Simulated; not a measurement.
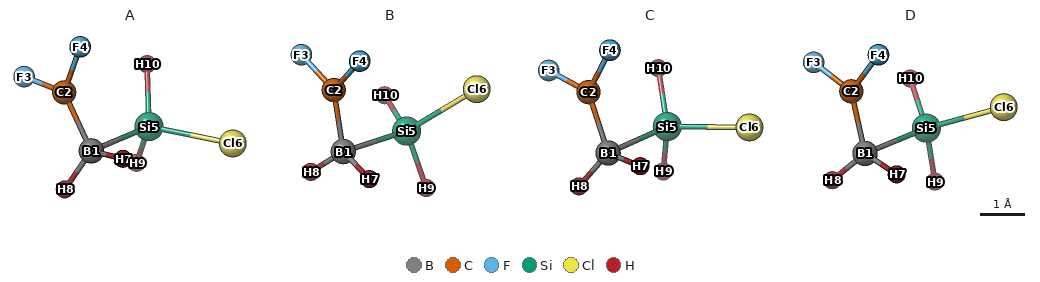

4 geometries from one relaxation of CH4BClF2Si, in shuffled order. Style: ball-and-stick. Shown from a free direction.

The start comes from PBE-D4/def2-SVP.

Level of theory: RKS PBE0-D4/def2-TZVP. Set-up: force threshold 0.005 eV/Å; at most 150 steps.

> Order the frames from highest to lowest energy.

A, C, D, B. They are steps 0, 11, 14, 23, at +4.19 kcal/mol, +2.77 kcal/mol, +1.38 kcal/mol relative to the last. The atom that moves furthest after the best rigid fit is Cl6 (1.32 Å). By element the largest moves are Cl 1.32 Å, H 1.17 Å, F 0.75 Å, C 0.30 Å, B 0.27 Å, Si 0.13 Å. Some distances before and after: B1–Si5 2.106 → 2.066 Å, Si5–Cl6 2.083 → 2.057 Å, Si5–H10 1.505 → 1.482 Å, Si5–H9 1.501 → 1.481 Å. Among the angles between lasting bonds that change: Si5–B1–H8 100.9° → 95.2°, B1–Si5–Cl6 108.8° → 114.4°, B1–Si5–H9 108.1° → 103.4°. Among other motions, groups turn about B1–Si5 by about 70°. The energy falls by 4.19 kcal/mol in 22 accepted moves (23 points after the start). Largest force component: 0.84 eV/Å at the start, 0.0035 eV/Å at the end. The line search rejected the trial step at point 8 of the run, counted from 0. The run took about 14 core-minutes on a shared host.
